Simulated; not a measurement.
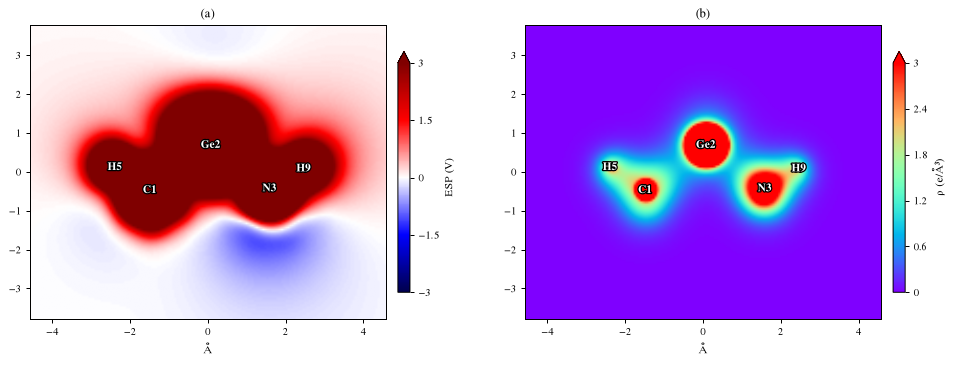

The picture shows: CH₇GeN (SMILES [CH3][GeH2][NH2]). (a) molecular electrostatic potential; (b) electron density on the plane of atoms C1, Ge2 and N3.

Geometry: PBE0-D3(BJ)/pcseg-1.

Level of theory: isolated molecule in a Gaussian basis; Kohn-Sham density functional theory, functional PBE0.

The calculation's input:

```
crystal:
  periodic: [false, false, false]
  atoms:
    - {symbol: C, position_ang: [-1.007682, -0.461105, -0.441947]}
    - {symbol: Ge, position_ang: [-0.703852, 1.007615, 0.804922]}
    - {symbol: "N", position_ang: [-2.028544, 2.280012, 0.471953]}
    - {symbol: H, position_ang: [-0.872918, -0.119047, -1.474456]}
    - {symbol: H, position_ang: [-0.304465, -1.280775, -0.257009]}
    - {symbol: H, position_ang: [-2.030440, -0.836118, -0.329104]}
    - {symbol: H, position_ang: [0.739617, 1.547998, 0.639462]}
    - {symbol: H, position_ang: [-0.904478, 0.574337, 2.267534]}
    - {symbol: H, position_ang: [-2.036908, 3.027070, 1.162669]}
    - {symbol: H, position_ang: [-1.928481, 2.721154, -0.439727]}
basis:
  gaussian: {orbitals: def2-TZVPD}
hamiltonian: {xc: {name: PBE0}}
output: {forces: true, orbitals: {seedname: orbitals}}
```

Run with:

```sh
dft run input.yaml --threads 2 --pin off --max-ram 4350MiB --events-out events.jsonl --progress --plain --runs-dir runs
```

> Describe what can be read from this map.

- The plane passes through C, Ge, N and H nuclei.
- Ge–N (1.87 Å): the density is about 0.93 e/Å³ at the midpoint.
- C–Ge (1.95 Å): ρ at the midpoint is about 0.88 e/Å³.
- N–H (1.02 Å): ρ at the midpoint is about 2.8 e/Å³.
- C–H (1.10 Å): the density is about 1.9 e/Å³ at the midpoint.
- Outside the dense part of the molecule the potential is most negative (−1.0 V) near N3.

Cost: the run behind this (10 atoms in its input) took 6.6 s of wall time on 2 threads of Arm Neoverse V1. The host was shared with other jobs. The program was a development build.
